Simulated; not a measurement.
# Minibands of SnSe2/MgBr2 superlattices, part 4 of 5

How do the layer thicknesses change the gap of SnSe2/MgBr2? The crystals are SnSe2 1T layers and MgBr2 1T layers, on a common net of side 3.835 Å (-0.1 % and +0.1 % against typed lattice constants near PBE's). Layer spacings come from each crystal relaxed along the normal on that net, and the joins take the mean spacing. The stacks are then relaxed. The first steps treat the bulk crystals alone. r2SCAN has lattice constants of its own, so the true strain differs.

r2SCAN+D3(BJ) DFT, plane waves, PAW files (the session's first sound run).

So far, gap on the k-mesh (eV): step 3 (the bulk crystal and its band edges, strain -0.0013, crystal SnSe2 1T layers) 1.05; step 5 (the bulk crystal and its band edges, strain 0.0013, crystal MgBr2 1T layers) 5.18.

## (8) Relaxation, stack SnSe2 3 / MgBr2 9, atomic layers of each crystal 3×9

This step: r2SCAN+D3(BJ) DFT, plane waves, PAW files.

System of this step: SnSe2 (3) / MgBr2 (9). The cell holds 12 atoms: 2 Se, 1 Sn, 6 Br and 3 Mg. Cell: a = 3.835 Å, b = 3.835 Å, c = 24.995 Å, α = 90.0°, β = 90.0°, γ = 120.0°. Regions: 0: SnSe2, 3 atoms (2 Se and 1 Sn); 1: MgBr2, 9 atoms (6 Br and 3 Mg). The structure's axis is c.

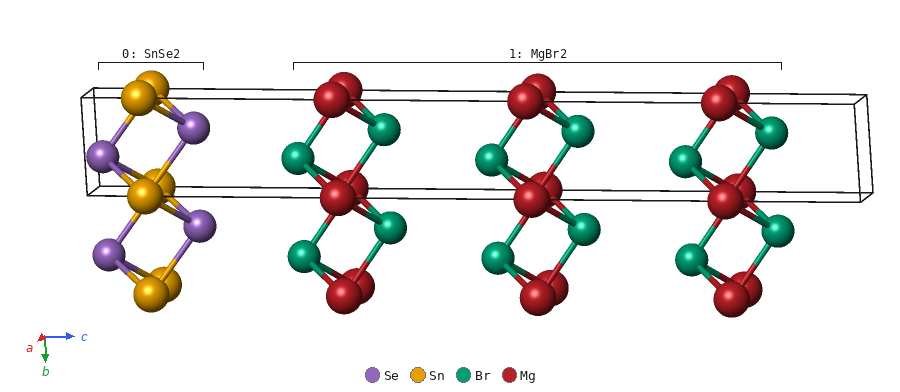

The cell of this step (selenium purple, tin orange, bromine teal, magnesium red). 1×2×1 cells are drawn. Some periodic images of atoms are drawn too.

The stack is relaxed at a fixed cell, since the spacings at the joins were only estimated. The total length stays as laid.

Contents of input.yaml:

```yaml
crystal:
  lattice:
    - [3.835, 0.0, 0.0]
    - [-1.9175, 3.3212074235, 0.0]
    - [0.0, 0.0, 24.9947492933]
  atoms:
    - { symbol: Se, position: [0.3333333333, 0.6666666667, 0.0] }
    - { symbol: Sn, position: [0.0, 0.0, 0.0628061058] }
    - { symbol: Se, position: [0.6666666667, 0.3333333333, 0.1256122115] }
    - { symbol: Br, position: [0.3333333333, 0.6666666667, 0.2524324182] }
    - { symbol: Mg, position: [0.0, 0.0, 0.312234206] }
    - { symbol: Br, position: [0.6666666667, 0.3333333333, 0.3720359937] }
    - { symbol: Br, position: [0.3333333333, 0.6666666667, 0.503004318] }
    - { symbol: Mg, position: [0.0, 0.0, 0.5628061058] }
    - { symbol: Br, position: [0.6666666667, 0.3333333333, 0.6226078935] }
    - { symbol: Br, position: [0.3333333333, 0.6666666667, 0.7535762178] }
    - { symbol: Mg, position: [0.0, 0.0, 0.8133780055] }
    - { symbol: Br, position: [0.6666666667, 0.3333333333, 0.8731797933] }
kpoints:
  mp_grid: { grid: [8, 8, 2] }
scf:
  occupations: { method: fixed }
  max_iter: 120
hamiltonian:
  xc: r2scan
  dispersion: d3bj
output:
  eigenvalues: false
  forces: true
relax:
  f_tol: 0.02
  max_steps: 40
```

Launch:

```console
$ dft run input.yaml --threads 4 --pin off --max-ram 10240MiB --backend cpu --events-out ev --progress --plain --runs-dir out
```

Numbers of over 12 decimals in the logs are rounded to 6 here.

The program printed:

```text
[...]
Crystal: 12 atoms, lattice volume = 318.354 Å³
Basis set: ecut = 500 eV, 7945 PW (Γ), exchange–correlation on 120×120×768 points (64 copies of the dense FFT grid, shifted against one another)
Bands: 71, of which v1, the nominal top of the filled ones, is band 59 counted from 1 (58 counted from 0)
Symmetry: 12 space group operations
[...]
k-points: 20 of 128
[...]
SCF iter   1: F=—  HF=-39549.392421 eV  |F-HF|=—  |Δ(HF+E_count)|=         —  Δρ=4.95e-3  dr2=1.23e-1  dr2_τ=2.99e-2  ethr=1.77e-3  ⟨swp⟩=5.2  Hψ=4488  notcnv=0  defer=173
[...]
SCF iter   6: F=-39549.510975 eV  HF=-39549.510975 eV  |F-HF|=4.32e-7  |Δ(HF+E_count)|=   5.79e-6  Δρ=1.51e-5  dr2=8.97e-7  dr2_τ=3.08e-8  ethr=8.47e-9  ⟨swp⟩=4.5  Hψ=4640  notcnv=0
SCF 1 converged in 6 iterations: F = -39549.510975 eV  dr2 = 8.97e-7
[...]
relax step   1: F+E_penalty+E_count = -39549.51097540 eV  Δ(F+E_penalty+E_count) = +0.000e0 eV  max|allowed force component| = 3.485e-2 eV/Å  Δτ_max = 0.0000 Å  (6 SCF iters, dr2 threshold 1.00e-5 eV, accepted)
[...]
SCF iter   7: F=-39549.507902 eV  HF=-39549.507902 eV  |F-HF|=1.12e-8  |Δ(HF+E_count)|=   4.38e-8  Δρ=3.40e-6  dr2=6.79e-8  dr2_τ=1.46e-9  ethr=8.47e-11  ⟨swp⟩=5.0  Hψ=5425  notcnv=0
SCF 2 converged in 7 iterations: F = -39549.507902 eV  dr2 = 6.79e-8
relax step   2: F+E_penalty+E_count = -39549.50790190 eV  Δ(F+E_penalty+E_count) = +3.073e-3 eV  max|allowed force component| = 1.133e-1 eV/Å  Δτ_max = 0.1144 Å  (7 SCF iters, rejected (line search))
SCF iter   1: F=—  HF=-39549.471756 eV  |F-HF|=—  |Δ(HF+E_count)|=         —  Δρ=4.10e-3  dr2=2.51e-2  dr2_τ=1.53e-1  ethr=2.12e-4  ⟨swp⟩=5.5  Hψ=3189  notcnv=0  defer=197
[...]
SCF iter   7: F=-39549.512507 eV  HF=-39549.512507 eV  |F-HF|=6.77e-8  |Δ(HF+E_count)|=   6.42e-8  Δρ=2.83e-6  dr2=5.65e-8  dr2_τ=1.97e-9  ethr=8.47e-11  ⟨swp⟩=5.0  Hψ=5407  notcnv=0
SCF 3 converged in 7 iterations: F = -39549.512507 eV  dr2 = 5.65e-8
relax step   3: F+E_penalty+E_count = -39549.51250676 eV  Δ(F+E_penalty+E_count) = -1.531e-3 eV  max|allowed force component| = 4.956e-3 eV/Å  Δτ_max = 0.0478 Å  (7 SCF iters, accepted)
[...]
SCF iter   2: F=-39549.512507 eV  HF=-39549.512507 eV  |F-HF|=2.88e-9  |Δ(HF+E_count)|=   2.39e-8  Δρ=1.20e-6  dr2=8.97e-9  dr2_τ=4.54e-10  ethr=4.75e-11  ⟨swp⟩=4.0  Hψ=4484  notcnv=0
SCF 4 converged in 2 iterations: F = -39549.512507 eV  dr2 = 8.97e-9
SCF converged after 2 iterations
Free energy (F): -39549.512507 eV
[...]
Internal energy: -39549.512507 eV  (E = F + TS)
E sigma→0 (E₀):  -39549.512507 eV
Fermi energy:    4.553515 eV
[...]
--- Forces (eV/Å), atoms counted from 1 ---
  atom   1  Se     0.00000000     0.00000000     0.00200594
  atom   2  Sn    -0.00000000     0.00000000     0.00000000
  atom   3  Se    -0.00000000    -0.00000000    -0.00200594
  atom   4  Br     0.00000000     0.00000000    -0.00318388
  atom   5  Mg    -0.00000000    -0.00000000     0.00042858
  atom   6  Br    -0.00000000    -0.00000000     0.00194908
  atom   7  Br     0.00000000     0.00000000    -0.00494263
  atom   8  Mg    -0.00000000     0.00000000     0.00000000
  atom   9  Br    -0.00000000    -0.00000000     0.00494263
  atom  10  Br     0.00000000     0.00000000    -0.00194908
  atom  11  Mg     0.00000000     0.00000000    -0.00042858
  atom  12  Br    -0.00000000    -0.00000000     0.00318388
  max |Σ_I F_I| component: 1.85e-17 eV/Å
--- Relaxed structure (3 steps of the walk, 2 accepted, 0 SCFs on fresh bases) ---
  F+E_penalty+E_count = -39549.51250676 eV   max|allowed force component| = 4.956e-3 eV/Å
  atoms:
    - { symbol: Se, position: [0.333333, 0.666667, 4.710043835927875e-5] }
    - { symbol: Sn, position: [0, 0, 0.062806] }
    - { symbol: Se, position: [0.666667, 0.333333, 0.125565] }
    - { symbol: Br, position: [0.333333, 0.666667, 0.254345] }
    - { symbol: Mg, position: [8.591656812464614e-19, 0, 0.314015] }
    - { symbol: Br, position: [0.666667, 0.333333, 0.373719] }
    - { symbol: Br, position: [0.333333, 0.666667, 0.503118] }
    - { symbol: Mg, position: [0, 0, 0.562806] }
    - { symbol: Br, position: [0.666667, 0.333333, 0.622495] }
    - { symbol: Br, position: [0.333333, 0.666667, 0.751893] }
    - { symbol: Mg, position: [-8.591656812464619e-19, 0, 0.811597] }
    - { symbol: Br, position: [0.666667, 0.333333, 0.871267] }
[...]
```

Run time: 38 s. Hardware: 4 threads of Arm Neoverse V2, shared host; peak memory 1.8 GiB.

The steps of the relaxation:

| step | energy less that of the first step (eV) | largest force component (eV/Å) |
| --- | --- | --- |
| 1 | 0.0000 | 0.0349 |
| 2 | 0.0031 | 0.1133 |
| 3 | -0.0015 | 0.0050 |

Relaxation step 2 was tried and not accepted.

Forces are held to the 12 operations that the run works with; a distortion that breaks them can't arise in this run.

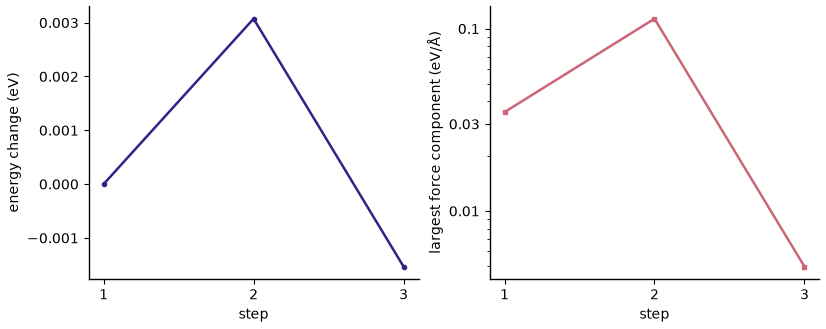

Energy and largest force along the relaxation.

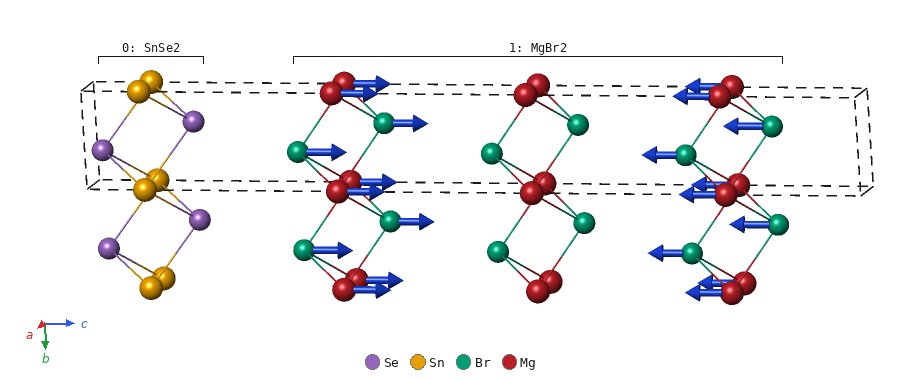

Displacements in the relaxation, exaggerated; the longest in the cell stands for 0.05 Å. 1×2×1 cells are drawn. Some periodic images of atoms are drawn too.

The atoms that moved most (Å):

| atom | dx | dy | dz | length |
| --- | --- | --- | --- | --- |
| Br4 | 0.000 | 0.000 | 0.048 | 0.048 |
| Br12 | 0.000 | 0.000 | -0.048 | 0.048 |
| Mg5 | 0.000 | 0.000 | 0.045 | 0.045 |
| Mg11 | 0.000 | 0.000 | -0.045 | 0.045 |
| Br6 | 0.000 | 0.000 | 0.042 | 0.042 |
| Br10 | 0.000 | 0.000 | -0.042 | 0.042 |

Numbers from this step:

| Property | Result |
| --- | --- |
| free energy | -39549.5125 eV |
| Fermi energy | 4.554 eV |

The largest force component on a free atom ends at 0.0050 eV/Å.

## (9) Band edges of the superlattice, atomic layers of each crystal 3×9

This step: r2SCAN DFT, plane waves, PAW files.

Another period, with its own band edges.

Contents of input.yaml:

```yaml
crystal:
  lattice:
    - [3.835, 0.0, 0.0]
    - [-1.9175, 3.3212074235, 0.0]
    - [0.0, 0.0, 24.9947492933]
  atoms:
    - { symbol: Se, position: [0.3333333333, 0.6666666667, 4.71004e-05] }
    - { symbol: Sn, position: [0.0, 0.0, 0.0628061058] }
    - { symbol: Se, position: [0.6666666667, 0.3333333333, 0.1255651111] }
    - { symbol: Br, position: [0.3333333333, 0.6666666667, 0.2543454237] }
    - { symbol: Mg, position: [0.0, 0.0, 0.3140152495] }
    - { symbol: Br, position: [0.6666666667, 0.3333333333, 0.3737194878] }
    - { symbol: Br, position: [0.3333333333, 0.6666666667, 0.5031177072] }
    - { symbol: Mg, position: [0.0, 0.0, 0.5628061058] }
    - { symbol: Br, position: [0.6666666667, 0.3333333333, 0.6224945043] }
    - { symbol: Br, position: [0.3333333333, 0.6666666667, 0.7518927237] }
    - { symbol: Mg, position: [0.0, 0.0, 0.811596962] }
    - { symbol: Br, position: [0.6666666667, 0.3333333333, 0.8712667879] }
kpoints:
  mp_grid: { grid: [8, 8, 2] }
  band_path: { path: [VBM, CBM], npoints: 24 }
scf:
  occupations: { method: fixed }
  max_iter: 120
hamiltonian:
  xc: r2scan
output:
  eigenvalues: true
  write_potential: true
  write_density: true
  volumetric_format: npy
```

The program printed:

```text
[...]
Crystal: 12 atoms, lattice volume = 318.354 Å³
Basis set: ecut = 500 eV, 7945 PW (Γ), exchange–correlation on 120×120×768 points (64 copies of the dense FFT grid, shifted against one another)
Bands: 71, of which v1, the nominal top of the filled ones, is band 59 counted from 1 (58 counted from 0)
Symmetry: 12 space group operations
[...]
k-points: 20 of 128
[...]
SCF iter   1: F=—  HF=-39547.807654 eV  |F-HF|=—  |Δ(HF+E_count)|=         —  Δρ=4.95e-3  dr2=1.23e-1  dr2_τ=2.99e-2  ethr=1.77e-3  ⟨swp⟩=5.0  Hψ=4669  notcnv=0  defer=170
[...]
SCF iter   7: F=-39547.926774 eV  HF=-39547.926774 eV  |F-HF|=2.77e-8  |Δ(HF+E_count)|=   6.64e-7  Δρ=3.93e-6  dr2=6.23e-8  dr2_τ=1.99e-9  ethr=8.47e-11  ⟨swp⟩=16.8  Hψ=7516  notcnv=0
SCF 1 converged in 7 iterations: F = -39547.926774 eV  dr2 = 6.23e-8
[...]
SCF converged after 7 iterations
Free energy (F): -39547.926774 eV
[...]
Internal energy: -39547.926774 eV  (E = F + TS)
E sigma→0 (E₀):  -39547.926774 eV
Fermi energy:    4.553257 eV
[...]
--- Band table (eV; the first three rows and the last of 20) ---
  k-point 0: bands = [... 55 lower, 4.0418, 4.0418, 4.4549, 4.4549, 6.6995, 8.1738, 8.6895, 9.1160, ... 8 higher]
  k-point 1: bands = [... 55 lower, 4.0418, 4.0418, 4.4549, 4.4549, 6.7037, 8.1695, 8.6821, 9.1324, ... 8 higher]
  k-point 2: bands = [... 55 lower, 3.5851, 3.7447, 3.9684, 4.5533, 7.1982, 8.8367, 9.2638, 9.6096, ... 8 higher]
  k-point 19: bands = [... 55 lower, 2.6081, 2.6803, 3.7102, 3.9145, 6.7335, 9.9444, 10.0623, 10.2971, ... 8 higher]
```

It took 81 s on 4 threads; peak memory 1.8 GiB.

This step gave:

* free energy: -39547.9268 eV
* Fermi energy: 4.553 eV
* gap on the k-mesh: 1.193 eV
* gap on path: 1.192 eV, by band count; negative where bands overlap
* edge places on path: 0, 0.7012 1/A along the path

Electronic bands along the path, in eV, zero at the Fermi level (highest filled level under fixed occupations); v1 is the highest filled band, c1 the lowest empty one:

| point | v4 | v3 | v2 | v1 | c1 | c2 | c3 | c4 |
| --- | --- | --- | --- | --- | --- | --- | --- | --- |
| VBM | -1.02 | -0.88 | -0.59 | 0.00 | 2.66 | 4.33 | 4.80 | 5.12 |
| CBM | -1.93 | -1.85 | -0.67 | -0.32 | 1.19 | 4.47 | 4.75 | 4.76 |

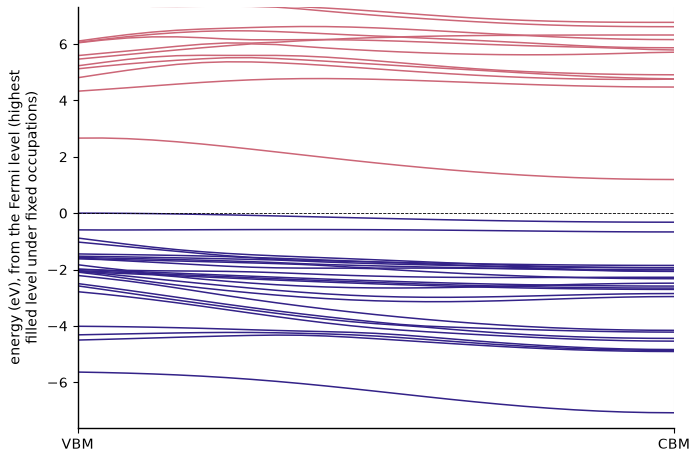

Electronic bands along the path; lines of filled and empty bands in two colours.

The searched edges give 1.19 eV, as on the mesh.

## (10) Minibands and complex bands along the stacking, atomic layers of each crystal 3×9, gap between the searched band edges 1.19213 eV

This step: r2SCAN DFT, plane waves, PAW files; complex bands by layer matching along the plane's normal.

The whole cell is now the period, so open channels are minibands and Im kz is the decay through the stack.

input.yaml: that of step 9 with these lines changed.

```diff
@@ -20,3 +20,2 @@
   mp_grid: { grid: [8, 8, 2] }
-  band_path: { path: [VBM, CBM], npoints: 24 }
 scf:
@@ -28,4 +27,6 @@
   eigenvalues: true
-  write_potential: true
-  write_density: true
-  volumetric_format: npy
+  transmission:
+    leads: [[0, 0]]
+    kpoints: [[0.0, 0.0], [0.0, -0.5]]
+    e_range: [-1.5, 2.69]
+    de: 0.06
```

The program printed:

```text
[...]
Crystal: 12 atoms, lattice volume = 318.354 Å³
Basis set: ecut = 500 eV, 7945 PW (Γ), exchange–correlation on 120×120×768 points (64 copies of the dense FFT grid, shifted against one another)
Bands: 71, of which v1, the nominal top of the filled ones, is band 59 counted from 1 (58 counted from 0)
Symmetry: 12 space group operations
[...]
k-points: 20 of 128
[...]
SCF iter   1: F=—  HF=-39547.807654 eV  |F-HF|=—  |Δ(HF+E_count)|=         —  Δρ=4.95e-3  dr2=1.23e-1  dr2_τ=2.99e-2  ethr=1.77e-3  ⟨swp⟩=5.0  Hψ=4669  notcnv=0  defer=170
[...]
SCF iter   7: F=-39547.926774 eV  HF=-39547.926774 eV  |F-HF|=2.77e-8  |Δ(HF+E_count)|=   6.64e-7  Δρ=3.93e-6  dr2=6.23e-8  dr2_τ=1.99e-9  ethr=8.47e-11  ⟨swp⟩=16.8  Hψ=7516  notcnv=0
SCF 1 converged in 7 iterations: F = -39547.926774 eV  dr2 = 6.23e-8
[...]
transmission: 40 of 80 steps passed
transmission: 80 of 80 steps passed
SCF converged after 7 iterations
Free energy (F): -39547.926774 eV
[...]
Internal energy: -39547.926774 eV  (E = F + TS)
E sigma→0 (E₀):  -39547.926774 eV
Fermi energy:    4.553257 eV
[...]
--- Band table (eV; the first three rows and the last of 20) ---
  k-point 0: bands = [... 55 lower, 4.0418, 4.0418, 4.4549, 4.4549, 6.6995, 8.1738, 8.6895, 9.1160, ... 8 higher]
  k-point 1: bands = [... 55 lower, 4.0418, 4.0418, 4.4549, 4.4549, 6.7037, 8.1695, 8.6821, 9.1324, ... 8 higher]
  k-point 2: bands = [... 55 lower, 3.5851, 3.7447, 3.9684, 4.5533, 7.1982, 8.8367, 9.2638, 9.6096, ... 8 higher]
  k-point 19: bands = [... 55 lower, 2.6081, 2.6803, 3.7102, 3.9145, 6.7335, 9.9444, 10.0623, 10.2971, ... 8 higher]
--- Transmission ---
  basis      : 127 plane waves across, 40 finite elements along
  points     : 2, as listed
  energies   : 70 from -1.500000 to 2.640000 eV about the Fermi level, 0.060000 eV apart; the leads are filled to 0.596426 eV, and channels, transmission and decay are at 0.600000 eV
  crystal 0  : Br6Mg3Se2Sn1, at the sites [0, 0], period 24.9947 Å: whole cells are its period
    offset         : up to 0.0000 Å between an atom of the period and one for which it stands
    channels       : 0.000000e0 a spin
    conductance    : none, the energies end too early or step too widely for 300 K: set another output.transmission.e_range or a lower de, or, where they end at an eighth of basis.ecutwfc, a higher one
    slowest decay  : 0.2577 /Å at (0.0000, 0.0000)
```

Run time: 36 s. Hardware: 4 threads; peak memory 1.8 GiB; 2.1 min of CPU time.

This step gave:

* decay constant at the filling level, zone centre: 0.2577 Å⁻¹
* decay constant at the filling level, slowest listed point: 0.2577 Å⁻¹

Lower lead, k parallel (0, 0); values up to 0.721 1/Å, a degenerate pair printed once or twice; energies at which all values exceed this have no row. The Im kz of the slowest decaying states by energy, zero at the highest filled level on the SCF mesh:

| energy (eV) | decay 1 (Å⁻¹) | decay 2 (Å⁻¹) |
| --- | --- | --- |
| -1.380 | 0.0495 | 0.486 |
| -1.200 | 0.0970 | 0.600 |
| -1.020 | 0.113 | 0.652 |
| -0.780 | 0.0914 | 0.677 |
| -0.600 | 0.105 | 0.656 |
| -0.420 | 0.164 | 0.669 |
| -0.180 | 0.202 | 0.699 |
| 0.000 | 0.222 | - |
| 0.180 | 0.236 | - |
| 0.420 | 0.251 | - |
| 0.600 | 0.258 | - |
| 0.780 | 0.262 | - |
| 1.020 | 0.265 | - |
| 1.200 | 0.264 | - |
| 1.380 | 0.260 | - |
| 1.620 | 0.248 | - |
| 1.800 | 0.233 | - |
| 1.980 | 0.204 | - |
| 2.220 | 0.167 | - |
| 2.400 | 0.214 | - |
| 2.580 | 0.230 | - |

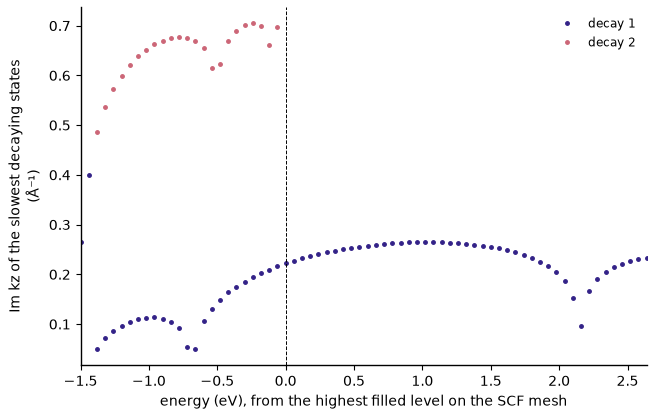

Im kz of the slowest decaying states, plotted against energy.

Lower lead, k parallel (0, -0.5); values up to 0.721 1/Å, a degenerate pair printed once or twice; energies at which all values exceed this have no row. Im kz of the slowest decaying states against energy, zero at the highest filled level on the SCF mesh:

| energy (eV) | decay 1 (Å⁻¹) | decay 2 (Å⁻¹) | decay 3 (Å⁻¹) |
| --- | --- | --- | --- |
| -1.380 | 0.274 | 0.291 | 0.412 |
| -1.200 | 0.299 | 0.302 | 0.450 |
| -1.020 | 0.305 | 0.316 | 0.475 |
| -0.780 | 0.282 | 0.330 | 0.494 |
| -0.600 | 0.286 | 0.326 | 0.495 |
| -0.420 | 0.340 | 0.471 | - |
| -0.180 | 0.362 | 0.503 | - |
| 0.000 | 0.371 | 0.547 | - |
| 0.180 | 0.378 | 0.574 | - |
| 0.420 | 0.382 | 0.599 | - |
| 0.600 | 0.382 | 0.613 | - |
| 0.780 | 0.378 | 0.625 | - |
| 1.020 | 0.364 | 0.636 | - |
| 1.200 | 0.228 | 0.374 | 0.643 |
| 1.380 | 0.348 | 0.384 | 0.648 |
| 1.620 | 0.372 | 0.389 | 0.652 |
| 1.800 | 0.380 | 0.390 | 0.654 |
| 1.980 | 0.384 | 0.389 | 0.656 |
| 2.220 | 0.385 | 0.385 | 0.656 |
| 2.400 | 0.382 | 0.384 | 0.654 |
| 2.580 | 0.377 | 0.380 | 0.653 |

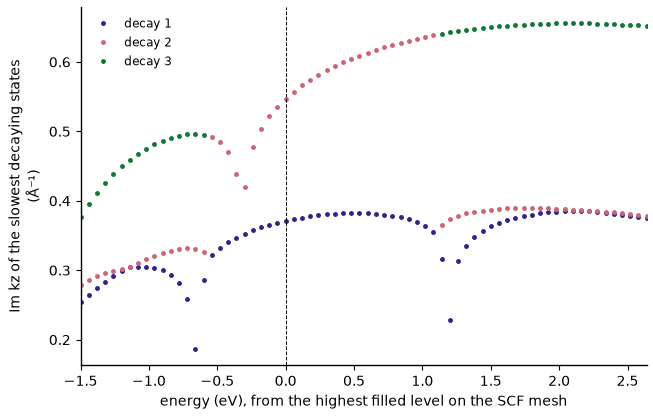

Im kz of the slowest decaying states, plotted against energy.

At +0.60 eV, the grid energy nearest the filling level (the middle of the gap on the SCF mesh), the slowest state at the listed wavevectors decays with κ = 0.258 Å⁻¹, its amplitude falling by e over 3.9 Å.

(Part 4 of 5 ends here.)

[Logs are printed without paths, hosts, clocks, repeated set-up lines and the standing remarks that a program may print on its own settings, such as how far it seeks lower states.]

[Hosts, paths, dates, database ids (printed as entryN), source tags and the programs' standing remarks are cut or masked in the printed files.]
